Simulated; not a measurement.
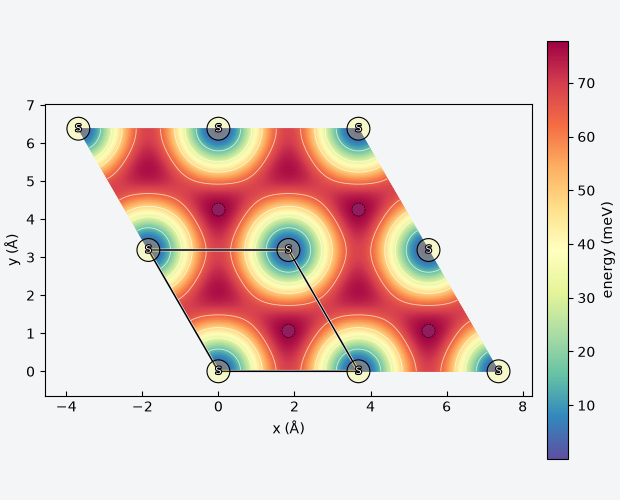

Cu on a two-dimensional sheet of HfTeS of the 1H type (3 atoms of substrate and one adsorbate in a 1 × 1 cell). Cu is moved over the surface cell at a fixed height above a rigid substrate; the origin of the map has the adsorbate above S2; the height is held at 3.30 Å. Places are given modulo a cell vector. The map is drawn in real space over the plane of the surface. The grid has 6 × 6 points; 10 points were computed and 26 follow by symmetry. Energies: meV, counted from the lowest grid point. With one adsorbate in each 1 × 1 cell, its nearest image is 3.7 Å away, so neighbouring adsorbates interact. At a fixed height the lowest place need not be the adsorption site. These are results of DFT PBE+D3(BJ), scalar-relativistic, plane waves, PAW, not measurements. Settings: cutoff 420 eV, k-mesh 9×9×1, gaussian smearing 0.05 eV, spin-polarised.

In the figure: a smooth colour map with a few white contour lines, labelled circles for the atoms of the top layer and small ones for the second layer, the outline of one cell of the 2 × 2 shown. Between grid points the surface is interpolated.

The lowest grid point is at the top site over a surface S atom, (0/6, 0/6) of the cell vectors. It is the only kind of minimum in the scanned range. The highest grid point, a threefold hollow over a second-layer Hf atom, (4/6, 2/6) of the cell vectors, lies 78 meV above the lowest. On the interpolated surface the easiest way out of the lowest well to its copy in the next cell or period passes a barrier of about 69 meV. At the lowest point the adsorbate has 1 S at 3.30 Å as nearest neighbours, at the highest 3 S at 3.93 Å.

The scan is repeated with another setting: the height is held at 2.50 Å; all else is set up alike.

What does this change do to the map?

The lowest place stays at the top site over a surface S atom, (0/6, 0/6) of the cell vectors. The highest place moves from a threefold hollow over a second-layer Hf atom, (4/6, 2/6) of the cell vectors to a threefold hollow, (2/6, 4/6) of the cell vectors. The span from the lowest to the highest grid point grows from 78 to 316 meV. The easiest pass out of the lowest well goes from about 69 to about 270 meV on the interpolated surfaces. In the new map: at the lowest point the adsorbate has 1 S at 2.50 Å as nearest neighbours, at the highest 3 S at 3.28 Å.

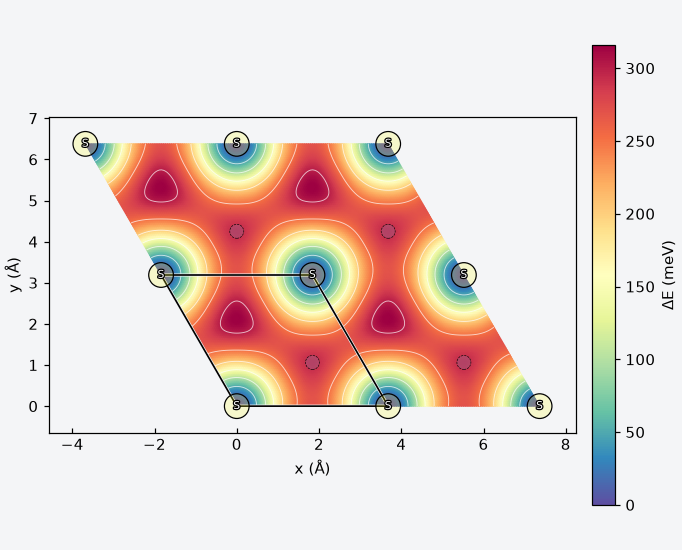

The map after the change, on a colour scale of its own. In the figure: a smooth colour map with a few white contour lines, labelled circles for the atoms of the top layer and small ones for the second layer, the outline of one cell of the 2 × 2 shown. Between grid points the surface is interpolated.

Cost: of two timed runs behind this (inputs of 4 atoms), the shorter took 22 min of wall time and the longer 25 min, on one thread of Arm Neoverse V1. Launch command: `dft run input.yaml --threads 1 --pin off --max-ram 3072MiB --backend cpu --events-out ev --progress --plain --runs-dir out`. The hosts were shared with other jobs. The program was a development build.
